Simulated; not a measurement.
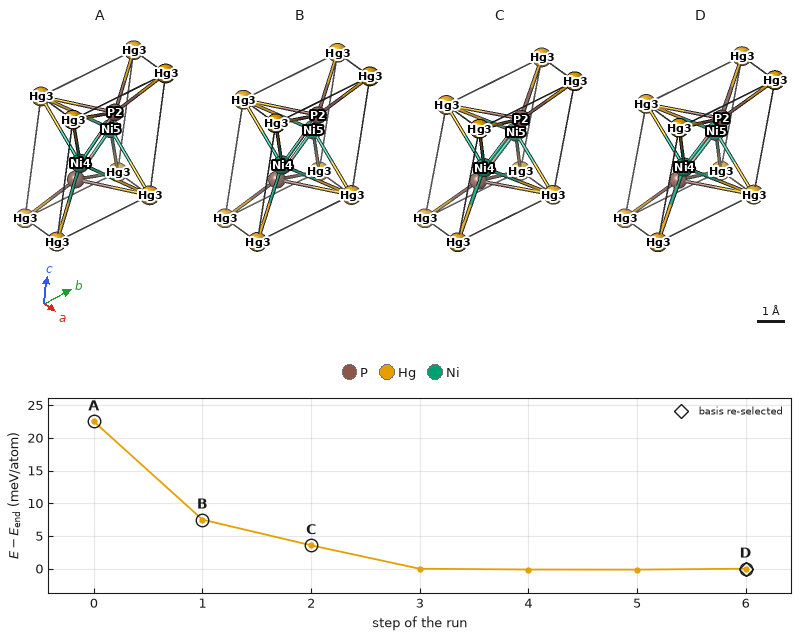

Frames of a relaxation of solid Ni$_{2}$HgP$_{2}$ (a generated structure, set up in I4/mmm), marked on the history of the run. Style: ball-and-stick. Shown: the cell of the calculation, slightly off an axis.

All numbers below come from DFT, PAW plane waves, PBE.

Input
```yaml
crystal:
  lattice:
    - [0.0, 3.947926, 0.0]
    - [3.947926, 0.0, 0.0]
    - [1.973963, 1.973963, -4.744999]
  atoms:
    - { symbol: P, position: [0.376, 0.376, 0.248] }
    - { symbol: P, position: [0.624, 0.624, 0.752] }
    - { symbol: Hg, position: [0.0, 0.0, 0.0] }
    - { symbol: Ni, position: [0.75, 0.25, 0.5] }
    - { symbol: Ni, position: [0.25, 0.75, 0.5] }
  symmetry: { tolerance: 0.0003 }
kpoints:
  mp_grid: { grid: [5, 5, 5], shift: [0, 0, 0] }
magnetization:
  spin_polarized: false
scf:
  occupations: { method: tetrahedron }
  mixing: { preconditioner: kerker_dos }
hamiltonian:
  pseudopotentials: { kind: paw }
  xc: pbe
basis:
  ecutwfc: 420
output:
  forces: true
  stress: true
  eigenvalues: true
relax:
  max_steps: 40
  cell: {}
```

Run as
```bash
dft run input.yaml --threads 1 --pin off --max-ram 2560MiB --backend cpu --events-out ev --progress --plain --runs-dir out
```

Question: Describe the path.

Answer: After 5 accepted moves (6 points after the start) the energy has fallen by 22.5 meV per atom. Largest force component: 0.27 eV/Å at the start, under 0.0001 eV/Å at the end. The pressure goes from −1.16 to 0.02 GPa. At 1 point the geometry stayed and the basis and grid were re-selected for the new cell (energy shift of 0.1 meV per atom at most each time). The largest moves relative to the cell, 0.043 Å, are those of P1 and P2. P1 goes along [−1 −1 2]. Ni and Hg stay in place. Cell: a = b 3.948 → 4.077 Å (+3.3 %), c 5.505 → 5.270 Å (−4.3 %), α 69.0° → 67.2°, β 69.0° → 67.2°. Volume −0.8 %. Near-neighbour distances that change, for instance: Hg3–Ni4 3.086 → 3.004 Å, P1–P2 2.354 → 2.275 Å, P1–Hg3 3.029 → 3.099 Å, P1–Ni4 2.308 → 2.301 Å. Among the angles between lasting bonds that change: Ni4–P1–Ni4 117.6° → 124.7°, P2–P1–Ni4 121.2° → 117.7°, Ni4–P1–Ni5 74.4° → 77.6°. The space group stays I4/mmm (No. 139). From step 0 to 1: P atoms move most (0.02 Å), volume −0.1 %, energy −15.0 meV per atom. From step 1 to 2: volume −2.4 %, energy −3.9 meV per atom. From step 2 to 6: P atoms move most (0.02 Å), volume +1.8 %, energy −3.6 meV per atom.

Time and hardware: the run behind this (5 atoms in its input) needed 23 s of wall time on one thread of Intel Xeon Platinum 8488C (Sapphire Rapids). The host was shared, so the time is rough. The program was a development build.
